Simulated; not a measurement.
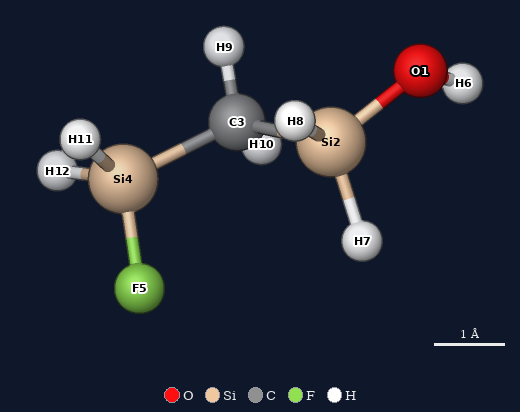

**Figure 1.** The structure (ball-and-stick view, seen at a tilt; atoms are numbered from 1 in the order of the input).

# CH7FOSi2: a changed input and its effect

System: CH7FOSi2, SMILES O[SiH2]C[SiH2]F.
Method of run A: RKS PBE-D4/def2-TZVPP.

The geometry comes from this level: PBE0-D4/def2-TZVP. Text and figures count atoms from 1; the logs count them from 0 in places.

## Input file, run A
```yaml
crystal:
  periodic: [false, false, false]
  atoms:
    - {symbol: O, position_ang: [-1.430561, 2.021090, 1.124619]}
    - {symbol: Si, position_ang: [-0.522930, 1.250648, -0.017153]}
    - {symbol: C, position_ang: [-0.156494, -0.522293, 0.449698]}
    - {symbol: Si, position_ang: [1.151997, -1.367469, -0.555415]}
    - {symbol: F, position_ang: [0.789011, -1.242790, -2.113232]}
    - {symbol: H, position_ang: [-2.364001, 1.812913, 1.171431]}
    - {symbol: H, position_ang: [-1.215183, 1.268868, -1.333873]}
    - {symbol: H, position_ang: [0.743706, 2.017590, -0.090742]}
    - {symbol: H, position_ang: [0.186550, -0.530856, 1.492701]}
    - {symbol: H, position_ang: [-1.078271, -1.113064, 0.407471]}
    - {symbol: H, position_ang: [2.473479, -0.723599, -0.351977]}
    - {symbol: H, position_ang: [1.240795, -2.816037, -0.244128]}
basis:
  gaussian: {orbitals: def2-TZVPP}
hamiltonian: {xc: pbe, dispersion: d4}
output: {forces: true, orbitals: {seedname: orbitals}}
```

Command:
```bash
dft run in.yaml --threads 4 --pin off --events-out ev --progress --plain --max-ram 10444MiB
```

Hardware: 4 threads of Arm Neoverse V1, 23 GiB of memory available, shared host.

## Output (run A)
```
Functional definition: PBE
  parameter kappa = 0.804
  parameter beta = 0.06672455060314922
  exchange = pbe_x(kappa = kappa, mu = beta*pi^2/3)
  correlation = pbe_c(beta = beta)
1476 factors; their error is unknown
mean field evaluation 1: about -21647.2422 eV, gradient 8.9e1 eV
mean field evaluation 2: about -21606.7235 eV, gradient 1.6e2 eV
mean field evaluation 4: about -21661.4575 eV, gradient 1.6e1 eV
mean field evaluation 8: about -21661.9775 eV, gradient 2.0e-1 eV
mean field evaluation 16: about -21661.9394 eV, gradient 4.1e-4 eV
mean field -21661.93938779 eV, -796.0615895113 hartree, gradient 3.1e-5 eV, S^2 0.000000; 0 other end points of the search recorded, 0 dependent functions left out
the calculation of the forces begins
reference -21661.93943415 eV, -796.0615912152 hartree; 29, 29 occupied and 246, 246 virtual orbitals, 1476 factors
Total energy: -21662.19446098 eV, -796.0709632782 hartree
Atom 0 at    -1.430561     2.021090     1.124619 Å, force     0.166771     0.363175     0.340152 eV/Å
Atom 1 at    -0.522930     1.250648    -0.017153 Å, force     0.132548    -0.134054    -0.247118 eV/Å
Atom 2 at    -0.156494    -0.522293     0.449698 Å, force     0.017184    -0.001069    -0.014325 eV/Å
Atom 3 at     1.151997    -1.367469    -0.555415 Å, force     0.121052    -0.048892     0.380728 eV/Å
Atom 4 at     0.789011    -1.242790    -2.113232 Å, force    -0.134520     0.042993    -0.604104 eV/Å
Atom 5 at    -2.364001     1.812913     1.171431 Å, force    -0.436357    -0.093815     0.026308 eV/Å
Atom 6 at    -1.215183     1.268868    -1.333873 Å, force    -0.058556    -0.004436    -0.160031 eV/Å
Atom 7 at     0.743706     2.017590    -0.090742 Å, force     0.135548     0.088431    -0.000288 eV/Å
Atom 8 at     0.186550    -0.530856     1.492701 Å, force     0.056008    -0.003965     0.194226 eV/Å
Atom 9 at    -1.078271    -1.113064     0.407471 Å, force    -0.170431    -0.109597     0.002149 eV/Å
Atom 10 at     2.473479    -0.723599    -0.351977 Å, force     0.154524     0.072943     0.036983 eV/Å
Atom 11 at     1.240795    -2.816037    -0.244128 Å, force     0.016229    -0.171714     0.045320 eV/Å
Dipole moment:    -0.291088    -0.167327     0.305909 e Å
```

The input of run B differs as follows (lines with − go, lines with + come):
```diff
-hamiltonian: {xc: pbe, dispersion: d4}
+hamiltonian: {xc: r2scan, dispersion: d4}
```

Predict how the results change.

The total energies belong to different models, so their difference says nothing on which is more stable or more accurate. The largest force goes from 0.620 to 0.053 eV/Å. The HOMO goes from −7.06 to −7.40 eV. The LUMO goes from −0.89 to −0.45 eV. The dipole moment goes from 2.18 to 2.22 D. On the same kind of shared host run B took about 2 times as long.

## Output (run B)
```
Functional definition: r2SCAN
  parameter k0 = 0.174
  parameter k1 = 0.065
  parameter a1 = 4.9479
  exchange = r2scan_x(k0 = k0, k1 = k1, a1 = a1)
  correlation = r2scan_c
1476 factors; their error is unknown
mean field evaluation 1: about -21660.5406 eV, gradient 8.2e1 eV
mean field evaluation 2: about -21639.5019 eV, gradient 1.3e2 eV
mean field evaluation 4: about -21672.3933 eV, gradient 9.5e0 eV
mean field evaluation 8: about -21672.5873 eV, gradient 1.7e-1 eV
mean field evaluation 16: about -21672.5483 eV, gradient 3.9e-4 eV
mean field -21672.54828340 eV, -796.4514592342 hartree, gradient 3.0e-5 eV, S^2 0.000000; 0 other end points of the search recorded, 0 dependent functions left out
the calculation of the forces begins
reference -21672.54829714 eV, -796.4514597391 hartree; 29, 29 occupied and 246, 246 virtual orbitals, 1476 factors
Total energy: -21672.61139810 eV, -796.4537786566 hartree
Atom 0 at    -1.430561     2.021090     1.124619 Å, force     0.002896     0.037082     0.035380 eV/Å
Atom 1 at    -0.522930     1.250648    -0.017153 Å, force     0.014168    -0.000831    -0.050657 eV/Å
Atom 2 at    -0.156494    -0.522293     0.449698 Å, force     0.027396    -0.010097    -0.008216 eV/Å
Atom 3 at     1.151997    -1.367469    -0.555415 Å, force     0.033202    -0.022765     0.029850 eV/Å
Atom 4 at     0.789011    -1.242790    -2.113232 Å, force    -0.015994     0.010783    -0.032027 eV/Å
Atom 5 at    -2.364001     1.812913     1.171431 Å, force    -0.025715    -0.004548     0.003121 eV/Å
Atom 6 at    -1.215183     1.268868    -1.333873 Å, force     0.022681    -0.004043     0.010645 eV/Å
Atom 7 at     0.743706     2.017590    -0.090742 Å, force    -0.023587    -0.015255     0.000076 eV/Å
Atom 8 at     0.186550    -0.530856     1.492701 Å, force    -0.018829    -0.003848    -0.002706 eV/Å
Atom 9 at    -1.078271    -1.113064     0.407471 Å, force     0.003545     0.002456     0.014666 eV/Å
Atom 10 at     2.473479    -0.723599    -0.351977 Å, force    -0.025175    -0.015090     0.003076 eV/Å
Atom 11 at     1.240795    -2.816037    -0.244128 Å, force     0.005413     0.026157    -0.003209 eV/Å
Dipole moment:    -0.294403    -0.174654     0.310566 e Å
```

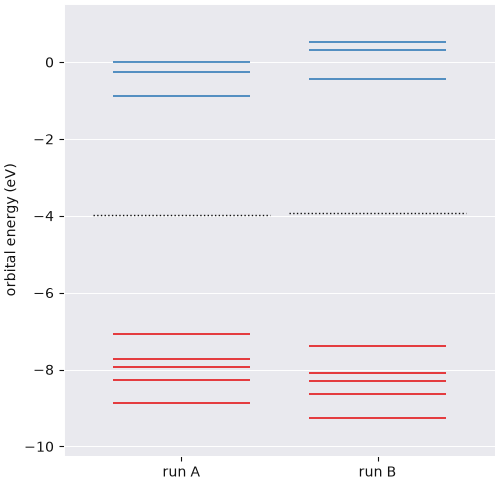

**Figure 2.** The five highest filled and three lowest empty orbital energies of the two runs; the dotted lines part filled from empty levels. The HOMO–LUMO gap is 6.17 eV in run A and 6.95 eV in run B.

## The two runs side by side

```tsv
quantity	run A	run B
outcome	converged	converged
total energy (hartree)	−796.070963	−796.453779
HOMO (eV)	−7.06	−7.40
LUMO (eV)	−0.89	−0.45
dipole moment (D)	2.18	2.22
largest force (eV/Å)	0.620	0.053
basis functions	275	275
wall time (shared host)	2.8 s	5.5 s
```
